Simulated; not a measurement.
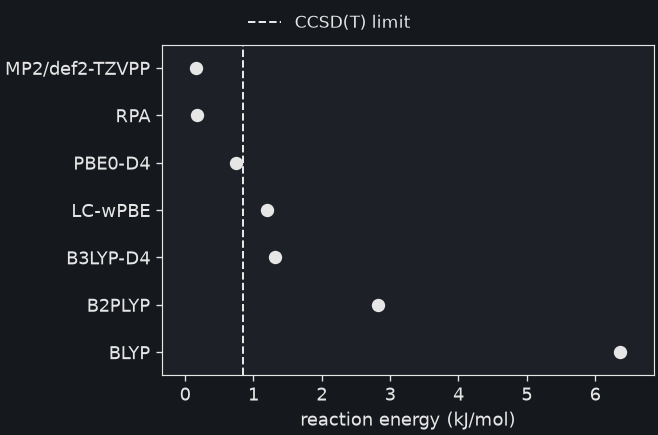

Electronic reaction energy of C₂H₇AlO ([CH3][Al]([CH3])[OH]) + C₂H₈Si (C[SiH2]C) → CH₅AlO ([CH3][AlH][OH]) + C₃H₁₀Si (C[SiH](C)C) (SMILES in brackets) at several levels (functionals in def2-TZVPP unless a basis is named), isolated molecules at PBE0-D4 triple-zeta geometries, minima by their frequencies, no zero-point or thermal terms. The line is frozen-core CCSD(T) at the basis limit (MP2 extrapolated from triple and quadruple zeta, plus CCSD(T) less MP2 in a smaller set). RPA and B2PLYP hold a correlation term that converges slowly with the basis, so part of the distance to the limit is basis error. No dispersion term is added to LC-wPBE, B2PLYP and BLYP. The distance of MP2/def2-TZVPP to the limit includes basis error.

> What do zero-point energy and temperature add?

Zero-point change −0.2 kJ/mol; at 298.15 K and 1 bar the CCSD(T) limit plus thermal terms gives an enthalpy of reaction of −0.4 and a free energy of 7.1 kJ/mol (harmonic PBE0-D4 modes, ideal gas).

> Give the values.

```
         level  kJ/mol  less CCSD(T) limit
MP2/def2-TZVPP     0.2                −0.7
           RPA     0.2                −0.7
       PBE0-D4     0.7                −0.1
       LC-wPBE     1.2                 0.3
      B3LYP-D4     1.3                 0.5
        B2PLYP     2.8                 2.0
          BLYP     6.4                 5.5
 CCSD(T) limit     0.9                 0.0
```
